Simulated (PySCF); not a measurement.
# CuH2O2: ligand-field states

What do calculations give for the ligand-field states of CuH2O2?

Programs: PySCF 2.14.0, with routines of our own; each step states its level. All values are computed. Atoms count from 0.

## Step 1: The starting structure

5 atoms, charge 0, states of the metal's open shell are computed; geometry from: model geometry, bond lengths from ionic radii.

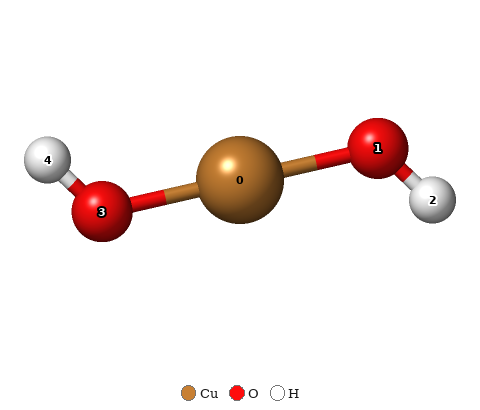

The starting geometry (copper orange, oxygen red, hydrogen white); sticks join atoms by distance alone.

## Step 2: Ligand-field states: state-averaged CASSCF

What the job is given:

```
{"job": {"kind": "lf", "basis": {"metal": "x2c-TZVPall", "ligand": "x2c-SVPall"}, "nevpt": true}, "charge": 0, "metal": "Cu", "open_shell": "d9"}
Cu     0.000000     0.000000     0.000000
O      0.000000     0.000000     1.820000
H      0.800000     0.000000     2.360000
O      0.000000     0.000000    -1.820000
H     -0.800000     0.000000    -2.360000
```

With the program's defaults for keys left out, this is: state-averaged CASSCF of the metal d shell, SC-NEVPT2 on the averaged canonical orbitals, state-interaction spin-orbit coupling.

Launch:

```bash
$ OMP_NUM_THREADS=1 python lf_run.py task.json out
```

The driver reads the jobs from task.json and runs them one after another.

The log of the run:

```text
basis functions 86, electrons 47, active (9e, 5o)
stage 1: DIIS on the effective Fock matrix, level shift 0.30
cycle   1  E = -1803.5161760594  dE = -1.804e+03  max|g| = 9.875e-01
cycle   2  E = -1803.7838338278  dE = -2.677e-01  max|g| = 9.900e-01
cycle   3  E = -1803.8815047616  dE = -9.767e-02  max|g| = 8.164e-01
cycle   4  E = -1804.0060689325  dE = -1.246e-01  max|g| = 5.683e-02
cycle   5  E = -1804.0338548197  dE = -2.779e-02  max|g| = 5.286e-02
cycle   6  E = -1804.0334047316  dE =  4.501e-04  max|g| = 3.045e-02
cycle   7  E = -1804.0385254129  dE = -5.121e-03  max|g| = 1.621e-02
cycle   8  E = -1804.0184390564  dE =  2.009e-02  max|g| = 6.022e-02
cycle   9  E = -1803.9863088906  dE =  3.213e-02  max|g| = 1.094e-01
cycle  10  E = -1803.9509644230  dE =  3.534e-02  max|g| = 1.707e-01
cycle  11  E = -1803.9371448678  dE =  1.382e-02  max|g| = 1.943e-01
cycle  12  E = -1803.9083256125  dE =  2.882e-02  max|g| = 2.158e-01
cycle  13  E = -1803.8453245124  dE =  6.300e-02  max|g| = 2.921e-01
cycle  14  E = -1803.7969962618  dE =  4.833e-02  max|g| = 3.507e-01
cycle  15  E = -1803.7761255614  dE =  2.087e-02  max|g| = 3.881e-01
stage 2: quasi-Newton rotations from the point of smallest gradient
cycle  17  E = -1804.0397563259  dE = -1.231e-03  max|g| = 2.326e-02
cycle  18  E = -1804.0399474180  dE = -1.911e-04  max|g| = 1.227e-02
cycle  19  E = -1804.0400069637  dE = -5.955e-05  max|g| = 1.134e-03
cycle  20  E = -1804.0400084606  dE = -1.497e-06  max|g| = 5.867e-04
cycle  21  E = -1804.0400088358  dE = -3.752e-07  max|g| = 1.945e-04
cycle  22  E = -1804.0400088750  dE = -3.913e-08  max|g| = 4.873e-05
cycle  23  E = -1804.0400088796  dE = -4.691e-09  max|g| = 1.160e-05
cycle  24  E = -1804.0400088798  dE = -1.237e-10  max|g| = 3.524e-06
converged average energy = -1804.0400088798

 mult deg   label        CASSCF/cm-1   NEVPT2/cm-1
   2   1   2Ag                 0.0           0.0
   2   1   2Bg              1790.1        1339.5
   2   1   2Ag              3602.7        4633.7
   2   1   2Bg              7475.9        9853.7
   2   1   2Ag              7486.5        9863.9

spin-orbit levels / cm-1
      0.00  x2  2Ag 0.86 2Bg 0.13
   1796.15  x2  2Bg 0.84 2Ag 0.11 2Ag 0.04
   5097.53  x2  2Ag 0.94
   9389.97  x2  2Bg 0.50 2Ag 0.50
  11082.80  x2  2Ag 0.50 2Bg 0.49
```

It took 1.6 s on 1 thread of Intel Xeon 6975P-C, shared host; peak memory 0.24 GiB.

Key values:

| quantity | value |
| --- | --- |
| spin-orbit constant ζ | 798 cm⁻¹ |

Powder susceptibility:

| T (K) | χT (cm³ K/mol) | μ(eff) |
| --- | --- | --- |
| 2 | 0.735 | 2.42 |
| 5 | 0.736 | 2.43 |
| 10 | 0.738 | 2.43 |
| 20 | 0.741 | 2.44 |
| 30 | 0.745 | 2.44 |
| 50 | 0.751 | 2.45 |
| 75 | 0.760 | 2.46 |
| 100 | 0.769 | 2.48 |
| 150 | 0.786 | 2.51 |
| 200 | 0.803 | 2.53 |
| 250 | 0.820 | 2.56 |
| 300 | 0.837 | 2.59 |

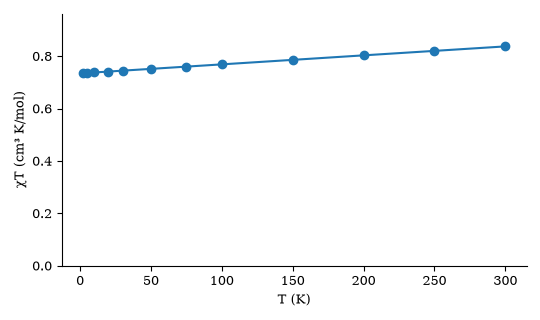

χT against temperature.

## Step 3: Ligand-field states: state-averaged CASSCF (shift 0.1)

What the job is given:

```
{"job": {"kind": "lf", "basis": {"metal": "x2c-TZVPall", "ligand": "x2c-SVPall"}, "nevpt": true, "shift": 0.1}, "charge": 0, "metal": "Cu", "open_shell": "d9"}
Cu     0.000000     0.000000     0.000000
O      0.000000     0.000000     1.820000
H      0.800000     0.000000     2.360000
O      0.000000     0.000000    -1.820000
H     -0.800000     0.000000    -2.360000
```

With the program's defaults for keys left out, this is: state-averaged CASSCF of the metal d shell, SC-NEVPT2 on the averaged canonical orbitals, state-interaction spin-orbit coupling.

The log of the run:

```text
basis functions 86, electrons 47, active (9e, 5o)
stage 1: DIIS on the effective Fock matrix, level shift 0.10
cycle   1  E = -1803.5161760594  dE = -1.804e+03  max|g| = 9.875e-01
cycle   2  E = -1803.7216242334  dE = -2.054e-01  max|g| = 1.106e+00
cycle   3  E = -1803.7176315018  dE =  3.993e-03  max|g| = 1.104e+00
cycle   4  E = -1803.9852135994  dE = -2.676e-01  max|g| = 7.080e-02
cycle   5  E = -1803.9338841636  dE =  5.133e-02  max|g| = 9.351e-02
cycle   6  E = -1803.9161135695  dE =  1.777e-02  max|g| = 6.876e-02
cycle   7  E = -1803.9114330024  dE =  4.681e-03  max|g| = 8.419e-02
cycle   8  E = -1803.9422488440  dE = -3.082e-02  max|g| = 5.623e-02
cycle   9  E = -1803.9354962427  dE =  6.753e-03  max|g| = 6.860e-02
cycle  10  E = -1803.9417269410  dE = -6.231e-03  max|g| = 5.367e-02
cycle  11  E = -1803.9531406346  dE = -1.141e-02  max|g| = 6.374e-02
cycle  12  E = -1803.9793328560  dE = -2.619e-02  max|g| = 5.699e-02
cycle  13  E = -1804.0207547172  dE = -4.142e-02  max|g| = 8.070e-02
cycle  14  E = -1803.9861516694  dE =  3.460e-02  max|g| = 5.786e-02
cycle  15  E = -1803.9677642969  dE =  1.839e-02  max|g| = 4.599e-02
stage 2: quasi-Newton rotations from the point of smallest gradient
cycle  17  E = -1803.9938400543  dE = -2.608e-02  max|g| = 8.211e-02
cycle  18  E = -1804.0204315353  dE = -2.659e-02  max|g| = 4.151e-02
cycle  19  E = -1804.0306729144  dE = -1.024e-02  max|g| = 4.849e-02
cycle  21  E = -1804.0394397232  dE = -8.767e-03  max|g| = 2.530e-02
cycle  22  E = -1804.0398131497  dE = -3.734e-04  max|g| = 2.541e-02
cycle  23  E = -1804.0399969513  dE = -1.838e-04  max|g| = 3.419e-03
cycle  24  E = -1804.0400074743  dE = -1.052e-05  max|g| = 6.300e-04
cycle  25  E = -1804.0400086779  dE = -1.204e-06  max|g| = 3.103e-04
cycle  26  E = -1804.0400088518  dE = -1.739e-07  max|g| = 1.225e-04
cycle  27  E = -1804.0400088742  dE = -2.234e-08  max|g| = 5.704e-05
cycle  28  E = -1804.0400088794  dE = -5.190e-09  max|g| = 1.151e-05
cycle  29  E = -1804.0400088798  dE = -3.995e-10  max|g| = 3.033e-06
converged average energy = -1804.0400088798

 mult deg   label        CASSCF/cm-1   NEVPT2/cm-1
   2   1   2Ag                 0.0           0.0
   2   1   2Bg              1790.1        1339.7
   2   1   2Ag              3602.7        4633.8
   2   1   2Bg              7475.9        9853.8
   2   1   2Ag              7486.4        9864.0

spin-orbit levels / cm-1
      0.00  x2  2Ag 0.86 2Bg 0.13
   1796.29  x2  2Bg 0.84 2Ag 0.11 2Ag 0.04
   5097.63  x2  2Ag 0.94
   9390.05  x2  2Bg 0.50 2Ag 0.50
  11082.88  x2  2Ag 0.50 2Bg 0.49
```

It took 1.3 s on 1 thread of Intel Xeon 6975P-C, shared host; peak memory 0.23 GiB.

Key values:

```csv
quantity,value
spin-orbit constant ζ,798 cm⁻¹
```

Powder susceptibility:

```csv
T (K),χT (cm³ K/mol),μ(eff)
2,0.735,2.42
20,0.741,2.44
100,0.769,2.48
300,0.837,2.59
```

## Step 4: Ligand-field states: state-averaged CASSCF (solvent water) in water

What the job is given:

```
{"job": {"kind": "lf", "basis": {"metal": "x2c-TZVPall", "ligand": "x2c-SVPall"}, "nevpt": true, "solvent": "water"}, "charge": 0, "metal": "Cu", "open_shell": "d9"}
Cu     0.000000     0.000000     0.000000
O      0.000000     0.000000     1.820000
H      0.800000     0.000000     2.360000
O      0.000000     0.000000    -1.820000
H     -0.800000     0.000000    -2.360000
```

With the program's defaults for keys left out, this is: state-averaged CASSCF of the metal d shell, SC-NEVPT2 on the averaged canonical orbitals, state-interaction spin-orbit coupling.

The log of the run:

```text
basis functions 86, electrons 47, active (9e, 5o)
stage 1: DIIS on the effective Fock matrix, level shift 0.30
cycle   1  E = -1803.5673033711  dE = -1.804e+03  max|g| = 9.779e-01
cycle   2  E = -1803.8190744266  dE = -2.518e-01  max|g| = 1.004e+00
cycle   3  E = -1803.9176987397  dE = -9.862e-02  max|g| = 8.307e-01
cycle   4  E = -1804.0537218126  dE = -1.360e-01  max|g| = 5.769e-02
cycle   5  E = -1804.0781309433  dE = -2.441e-02  max|g| = 5.269e-02
cycle   6  E = -1804.0757747302  dE =  2.356e-03  max|g| = 3.691e-02
cycle   7  E = -1804.0795332883  dE = -3.759e-03  max|g| = 1.987e-02
cycle   8  E = -1804.0762611328  dE =  3.272e-03  max|g| = 2.705e-02
cycle   9  E = -1804.0498362742  dE =  2.642e-02  max|g| = 7.528e-02
cycle  10  E = -1804.0062548684  dE =  4.358e-02  max|g| = 1.441e-01
cycle  11  E = -1803.9690833172  dE =  3.717e-02  max|g| = 2.062e-01
cycle  12  E = -1803.9236711409  dE =  4.541e-02  max|g| = 2.706e-01
cycle  13  E = -1803.8939492860  dE =  2.972e-02  max|g| = 2.960e-01
cycle  14  E = -1803.9340022631  dE = -4.005e-02  max|g| = 2.127e-01
cycle  15  E = -1803.9574224671  dE = -2.342e-02  max|g| = 1.770e-01
stage 2: quasi-Newton rotations from the point of smallest gradient
cycle  17  E = -1804.0812389190  dE = -1.706e-03  max|g| = 1.809e-02
cycle  18  E = -1804.0814067278  dE = -1.678e-04  max|g| = 1.670e-02
cycle  19  E = -1804.0814835230  dE = -7.680e-05  max|g| = 1.616e-03
cycle  20  E = -1804.0814862076  dE = -2.685e-06  max|g| = 7.664e-04
cycle  21  E = -1804.0814872164  dE = -1.009e-06  max|g| = 2.929e-04
cycle  22  E = -1804.0814872895  dE = -7.312e-08  max|g| = 6.960e-05
cycle  23  E = -1804.0814872930  dE = -3.473e-09  max|g| = 1.656e-05
cycle  24  E = -1804.0814872934  dE = -4.570e-10  max|g| = 6.179e-06
converged average energy = -1804.0814872934

 mult deg   label        CASSCF/cm-1   NEVPT2/cm-1
   2   1   2Ag                 0.0           0.0
   2   1   2Bg              2849.3        2985.3
   2   1   2Ag              4391.7        5657.6
   2   1   2Bg              7468.7        9709.7
   2   1   2Ag              7475.8        9717.6

spin-orbit levels / cm-1
      0.00  x2  2Ag 0.95 2Bg 0.04
   3177.35  x2  2Bg 0.92 2Ag 0.04 2Ag 0.03
   5986.06  x2  2Ag 0.93 2Bg 0.04
   9115.36  x2  2Bg 0.50 2Ag 0.50
  10830.66  x2  2Ag 0.49 2Bg 0.49
```

Run time: 1.3 s. Hardware: 1 thread of Intel Xeon 6975P-C, shared host; peak memory 0.25 GiB.

In short:

| quantity | value |
| --- | --- |
| spin-orbit constant ζ | 800 cm⁻¹ |

Powder susceptibility:

| T (K) | χT (cm³ K/mol) | μ(eff) |
| --- | --- | --- |
| 2 | 0.619 | 2.22 |
| 20 | 0.623 | 2.23 |
| 100 | 0.640 | 2.26 |
| 300 | 0.683 | 2.34 |

## Step 5: Ligand-field states: state-averaged CASSCF (squeeze 0.6)

What the job is given:

```
{"job": {"kind": "lf", "basis": {"metal": "x2c-TZVPall", "ligand": "x2c-SVPall"}, "nevpt": true, "max_cycle": 71}, "charge": 0, "metal": "Cu", "open_shell": "d9"}
Cu     0.000000     0.000000     0.000000
O      0.000000     0.000000     1.092000
H      0.800000     0.000000     2.360000
O      0.000000     0.000000    -1.820000
H     -0.800000     0.000000    -2.360000
```

Level: state-averaged CASSCF of the metal d shell, SC-NEVPT2 on the averaged canonical orbitals, state-interaction spin-orbit coupling.

The log of the run:

```text
basis functions 86, electrons 47, active (9e, 5o)
stage 1: DIIS on the effective Fock matrix, level shift 0.30
cycle   1  E = -1802.2748370188  dE = -1.802e+03  max|g| = 1.078e+00
cycle   2  E = -1802.4921777055  dE = -2.173e-01  max|g| = 1.070e+00
cycle   3  E = -1802.7880172256  dE = -2.958e-01  max|g| = 1.037e+00
cycle   4  E = -1802.9781171040  dE = -1.901e-01  max|g| = 7.557e-02
cycle   5  E = -1802.9866056204  dE = -8.489e-03  max|g| = 4.875e-02
cycle   6  E = -1802.9807589445  dE =  5.847e-03  max|g| = 3.764e-02
cycle   7  E = -1802.9764395945  dE =  4.319e-03  max|g| = 5.550e-02
cycle   8  E = -1802.9615009717  dE =  1.494e-02  max|g| = 1.388e-01
cycle   9  E = -1802.9552477045  dE =  6.253e-03  max|g| = 2.040e-01
cycle  10  E = -1802.9669484364  dE = -1.170e-02  max|g| = 1.865e-01
cycle  11  E = -1802.9978173401  dE = -3.087e-02  max|g| = 1.446e-01
cycle  12  E = -1803.0119042135  dE = -1.409e-02  max|g| = 1.393e-01
cycle  13  E = -1803.0146946025  dE = -2.790e-03  max|g| = 1.393e-01
cycle  14  E = -1803.0138822849  dE =  8.123e-04  max|g| = 1.410e-01
cycle  15  E = -1803.0117729323  dE =  2.109e-03  max|g| = 1.377e-01
stage 2: quasi-Newton rotations from the point of smallest gradient
cycle  17  E = -1802.9866106619  dE = -5.852e-03  max|g| = 6.801e-02
cycle  18  E = -1802.9943082864  dE = -7.698e-03  max|g| = 2.961e-02
cycle  19  E = -1802.9966308186  dE = -2.323e-03  max|g| = 1.671e-02
cycle  20  E = -1802.9986774164  dE = -2.047e-03  max|g| = 1.881e-02
cycle  21  E = -1803.0049558579  dE = -6.278e-03  max|g| = 6.341e-02
cycle  23  E = -1803.0132965652  dE = -8.341e-03  max|g| = 3.935e-02
cycle  24  E = -1803.0255718958  dE = -1.228e-02  max|g| = 6.648e-02
cycle  25  E = -1803.0332021841  dE = -7.630e-03  max|g| = 9.033e-02
cycle  27  E = -1803.0375796755  dE = -4.377e-03  max|g| = 4.574e-02
cycle  28  E = -1803.0390562044  dE = -1.477e-03  max|g| = 3.304e-02
cycle  29  E = -1803.0401987437  dE = -1.143e-03  max|g| = 1.016e-02
cycle  30  E = -1803.0421382209  dE = -1.939e-03  max|g| = 2.636e-02
cycle  31  E = -1803.0447296531  dE = -2.591e-03  max|g| = 5.013e-02
cycle  33  E = -1803.0465438188  dE = -1.814e-03  max|g| = 4.559e-02
cycle  34  E = -1803.0482693035  dE = -1.725e-03  max|g| = 2.545e-02
cycle  35  E = -1803.0490913297  dE = -8.220e-04  max|g| = 1.236e-02
cycle  36  E = -1803.0497332944  dE = -6.420e-04  max|g| = 8.451e-03
cycle  37  E = -1803.0500353668  dE = -3.021e-04  max|g| = 8.885e-03
cycle  38  E = -1803.0502595365  dE = -2.242e-04  max|g| = 4.732e-03
cycle  39  E = -1803.0502798105  dE = -2.027e-05  max|g| = 1.186e-03
cycle  40  E = -1803.0502818856  dE = -2.075e-06  max|g| = 4.034e-04
cycle  41  E = -1803.0502824770  dE = -5.914e-07  max|g| = 3.960e-04
cycle  42  E = -1803.0502826403  dE = -1.633e-07  max|g| = 1.742e-04
cycle  43  E = -1803.0502826877  dE = -4.737e-08  max|g| = 7.153e-05
cycle  44  E = -1803.0502826989  dE = -1.117e-08  max|g| = 5.384e-05
cycle  45  E = -1803.0502827014  dE = -2.545e-09  max|g| = 2.483e-05
cycle  46  E = -1803.0502827019  dE = -5.095e-10  max|g| = 1.111e-05
cycle  47  E = -1803.0502827020  dE = -1.157e-10  max|g| = 5.614e-06
converged average energy = -1803.0502827020

 mult deg   label        CASSCF/cm-1   NEVPT2/cm-1
   2   1   2A'                 0.0           0.0
   2   1   2A''           -49788.9        9015.1
   2   1   2A'            -50777.4       12624.8
   2   1   2A'            -37786.5       26030.3
   2   1   2A''           -19638.6       46725.1

spin-orbit levels / cm-1
      0.00  x2  2A' 1.00
   8965.97  x2  2A'' 0.99
  12651.53  x2  2A' 0.99
  26048.21  x2  2A' 1.00
  46733.02  x2  2A'' 1.00
```

Run time: 1.7 s. Hardware: 1 thread of Intel Xeon 6975P-C, shared host; peak memory 0.24 GiB.

It converged, yet the result is unsound: one atom of the first bond was moved so that the bond is 0.6 times as long.

## Step 6: The runs side by side

From the NEVPT2 states (cm⁻¹; the spread is that of the fitted one-electron ligand-field levels):

| step | setting | ground state | next state | orbital spread | ζ | μ(eff), 300 K |
| --- | --- | --- | --- | --- | --- | --- |
| 2 | as given | 2Ag | 2Bg at 1340 | 9864 | 798 | 2.59 |
| 3 | shift 0.1 | 2Ag | 2Bg at 1340 | 9864 | 798 | 2.59 |
| 4 | solvent water | 2Ag | 2Bg at 2985 | 9718 | 800 | 2.34 |

## Step 7: Outcome

| quantity | value |
| --- | --- |
| spin-orbit constant ζ (step 2, state-averaged CASSCF) | 798 cm⁻¹ |
| ground multiplicity, μ(eff) at 300 K (step 2, 2 donors at 1.82 Å) | 2, 2.59 μB |
| ground multiplicity, μ(eff) at 300 K (step 3, 2 donors at 1.82 Å) | 2, 2.59 μB |
| ground multiplicity, μ(eff) at 300 K (step 4, 2 donors at 1.82 Å) | 2, 2.34 μB |
| runs | 0 failed, 1 ended on unsound input |

What this shows: In step 2, χT goes from 0.73 at 2 K to 0.84 cm³ K/mol at 300 K, as higher levels fill or mix in.
